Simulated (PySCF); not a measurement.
**Run report: C$_{5}$H$_{9}$N$_{2}$ (charge +1), geometry relaxation**

- system: C$_{5}$H$_{9}$N$_{2}$, charge +1
- method: PBE0-D3(BJ)/def2-SVP geometry optimisation, gas phase (PySCF 2.14.0)

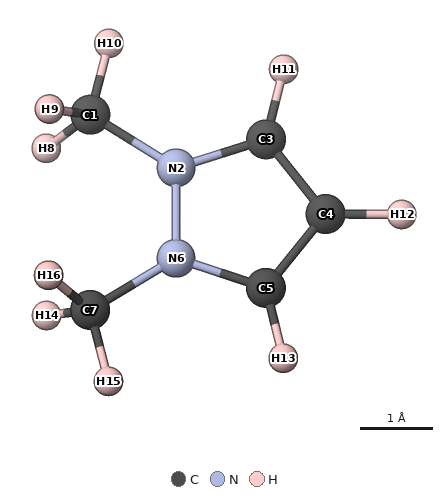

The starting structure (ball-and-stick view, seen at a tilt; atoms are numbered from 1 in the order of the input). Bond lengths as drawn: C–C 1.38 Å, C–H 1.07 to 1.09 Å, C–N 1.34 to 1.43 Å and N–N 1.34 Å.

Key numbers

| quantity | value |
| --- | --- |
| outcome | converged |
| total energy | −304.634123 hartree |
| point group | C2v |
| hardware | 1 CPU thread, shared host |
| wall time | 32 s |
| peak memory | 0.68 GiB |

Input file
```
{"job": {"xc": "PBE0", "basis": "def2-SVP", "d3": "d3bj", "grid": 1, "kind": "geom"}, "charge": 1, "multiplicity": 1}
C     -1.511788    -1.073864    -0.044855
N     -0.141144    -0.654305    -0.055702
C      0.956094    -1.404858    -0.182886
C      2.061023    -0.571255    -0.157115
C      1.556147     0.708893    -0.006492
N      0.224197     0.632118     0.053806
C     -0.723467     1.696208     0.209889
H     -1.993146    -0.806683     0.897476
H     -2.063580    -0.614863    -0.867240
H     -1.551920    -2.154445    -0.160823
H      0.907789    -2.471109    -0.283082
H      3.088745    -0.857179    -0.238494
H      2.075540     1.644454     0.057678
H     -1.312141     1.562375     1.119216
H     -0.187063     2.639578     0.280774
H     -1.400484     1.742824    -0.644973
```

The first line tells a small driver script what to run in PySCF; the rest is the geometry in Å.

Run as:
```bash
OMP_NUM_THREADS=1 python <driver script> task.json out
```

The program's output
```
step   0  E = -304.63257115  max force = 0.012498
step   1  E = -304.63410283  max force = 0.003274
step   2  E = -304.63412295  max force = 0.000231
step   3  E = -304.63412298  max force = 0.000045
optimisation converged
```

Trajectory as extended XYZ (Å, eV, eV/Å), 4 frames, from step=0 to step=3
```
16
Properties=species:S:1:pos:R:3:forces:R:3 step=0 energy=-8289.47449
C    -1.5118   -1.0739   -0.0449   -0.3952   0.1207   0.0359
N    -0.1411   -0.6543   -0.0557    0.0706  -0.0517   0.0030
C     0.9561   -1.4049   -0.1829    0.3241   0.4027   0.0169
C     2.0610   -0.5713   -0.1571   -0.3017   0.0797   0.0257
C     1.5561    0.7089   -0.0065    0.0655  -0.5124  -0.0510
N     0.2242    0.6321    0.0538    0.0882   0.0063  -0.0162
C    -0.7235    1.6962    0.2099   -0.4087   0.1059   0.0318
H    -1.9931   -0.8067    0.8975   -0.0934   0.0362   0.2674
H    -2.0636   -0.6149   -0.8672   -0.1118   0.0846  -0.2420
H    -1.5519   -2.1545   -0.1608    0.0937  -0.2814  -0.0339
H     0.9078   -2.4711   -0.2831   -0.1644  -0.6298  -0.0622
H     3.0888   -0.8572   -0.2385    0.6427  -0.1748  -0.0452
H     2.0755    1.6444    0.0577    0.1938   0.6235   0.0565
H    -1.3121    1.5624    1.1192   -0.1012  -0.0324   0.2635
H    -0.1871    2.6396    0.2808    0.2249   0.1940   0.0026
H    -1.4005    1.7428   -0.6450   -0.1270   0.0288  -0.2527
16
Properties=species:S:1:pos:R:3:forces:R:3 step=1 energy=-8289.51617
C    -1.5256   -1.0777   -0.0424    0.0147  -0.0426  -0.0064
N    -0.1399   -0.6569   -0.0585    0.0361   0.0818   0.0008
C     0.9654   -1.4068   -0.1881   -0.0983  -0.1384  -0.0066
C     2.0741   -0.5738   -0.1578    0.1362  -0.0371  -0.0108
C     1.5649    0.7074   -0.0044   -0.0118   0.1684   0.0155
N     0.2262    0.6343    0.0531   -0.0123  -0.0877  -0.0053
C    -0.7359    1.7055    0.2097    0.0361   0.0276   0.0025
H    -2.0005   -0.8123    0.9115   -0.0072   0.0000   0.0183
H    -2.0763   -0.6267   -0.8786   -0.0099   0.0025  -0.0166
H    -1.5399   -2.1678   -0.1553   -0.0064   0.0150   0.0037
H     0.8872   -2.4895   -0.2938    0.0224   0.0696   0.0048
H     3.1202   -0.8635   -0.2381   -0.0517   0.0147   0.0047
H     2.0676    1.6727    0.0678   -0.0174  -0.0711  -0.0047
H    -1.3165    1.5719    1.1322   -0.0080   0.0016   0.0181
H    -0.1752    2.6449    0.2761   -0.0133  -0.0091  -0.0012
H    -1.4076    1.7528   -0.6577   -0.0092   0.0048  -0.0167
16
Properties=species:S:1:pos:R:3:forces:R:3 step=2 energy=-8289.51671
C    -1.5254   -1.0804   -0.0436   -0.0018   0.0055  -0.0002
N    -0.1402   -0.6559   -0.0600   -0.0037  -0.0119  -0.0008
C     0.9643   -1.4070   -0.1896    0.0069   0.0058   0.0002
C     2.0743   -0.5728   -0.1575   -0.0023   0.0005   0.0001
C     1.5636    0.7095   -0.0027    0.0034  -0.0083  -0.0011
N     0.2250    0.6338    0.0536    0.0034   0.0118   0.0001
C    -0.7358    1.7070    0.2106   -0.0044  -0.0042   0.0007
H    -2.0011   -0.8147    0.9105    0.0013  -0.0013  -0.0028
H    -2.0775   -0.6322   -0.8812    0.0009  -0.0019   0.0020
H    -1.5378   -2.1704   -0.1543    0.0014   0.0014   0.0011
H     0.8896   -2.4879   -0.2967   -0.0016   0.0029  -0.0001
H     3.1192   -0.8617   -0.2372   -0.0039   0.0014   0.0006
H     2.0676    1.6718    0.0708   -0.0035  -0.0015   0.0008
H    -1.3161    1.5749    1.1342    0.0015   0.0010  -0.0024
H    -0.1745    2.6457    0.2760    0.0002  -0.0017  -0.0007
H    -1.4082    1.7551   -0.6571    0.0020   0.0004   0.0025
16
Properties=species:S:1:pos:R:3:forces:R:3 step=3 energy=-8289.51671
C    -1.5249   -1.0808   -0.0446    0.0005  -0.0003  -0.0007
N    -0.1399   -0.6560   -0.0607    0.0003   0.0002   0.0002
C     0.9651   -1.4064   -0.1904    0.0002   0.0013   0.0005
C     2.0746   -0.5719   -0.1573   -0.0023   0.0005   0.0001
C     1.5634    0.7100   -0.0018   -0.0003  -0.0012  -0.0005
N     0.2248    0.6339    0.0540    0.0000  -0.0001  -0.0002
C    -0.7366    1.7064    0.2114    0.0006  -0.0004   0.0005
H    -2.0011   -0.8147    0.9090    0.0000  -0.0001  -0.0002
H    -2.0769   -0.6337   -0.8828    0.0000  -0.0001  -0.0002
H    -1.5367   -2.1708   -0.1544    0.0001   0.0002   0.0006
H     0.8905   -2.4871   -0.2983    0.0002  -0.0007  -0.0005
H     3.1195   -0.8603   -0.2368    0.0011   0.0000   0.0001
H     2.0667    1.6725    0.0728    0.0000   0.0006   0.0006
H    -1.3164    1.5742    1.1352    0.0000  -0.0001   0.0001
H    -0.1757    2.6453    0.2765   -0.0003   0.0000  -0.0003
H    -1.4092    1.7542   -0.6560    0.0001   0.0000   0.0001
```

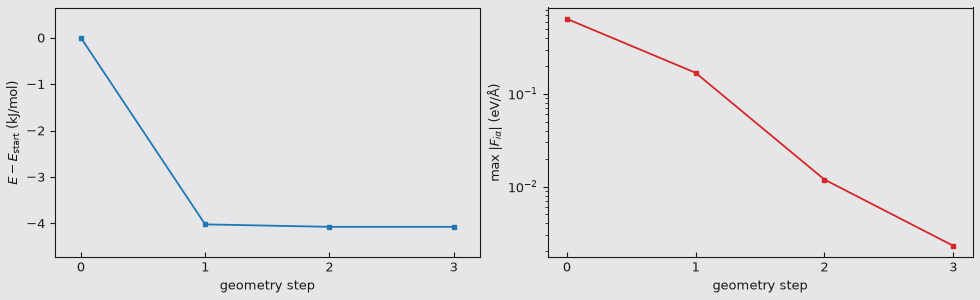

Progress of the relaxation, step by step (steps are counted from 0).

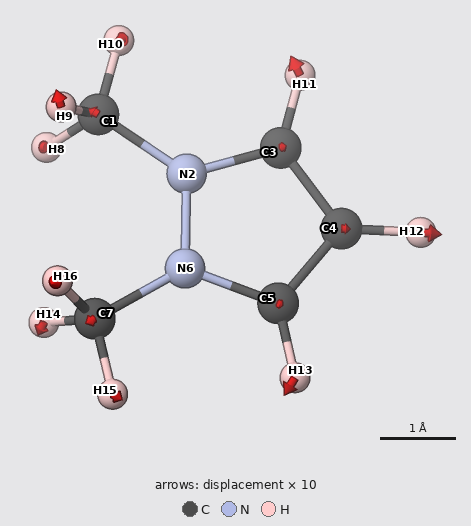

The starting structure with the displacements as red arrows, magnified 10 times (ball-and-stick view, seen at a tilt). The two geometries are laid on each other by the best rigid fit. After 3 geometry steps the energy has fallen by 4.07 kJ/mol. The largest force component goes from 0.64 to 0.0023 eV/Å. The largest moves after the best rigid fit, 0.031 Å, are those of H11 and H12. By element the largest moves are H 0.031 Å, C 0.016 Å, N 0.005 Å. Distances before and after: C3–H11 1.072 → 1.089 Å, C1–N2 1.433 → 1.449 Å, C1–H10 1.088 → 1.096 Å, C5–N6 1.336 → 1.342 Å. (Atoms are counted from 1 in the order of the input.)

Hardware: one thread of Arm Neoverse V1. The machine was shared with other jobs.
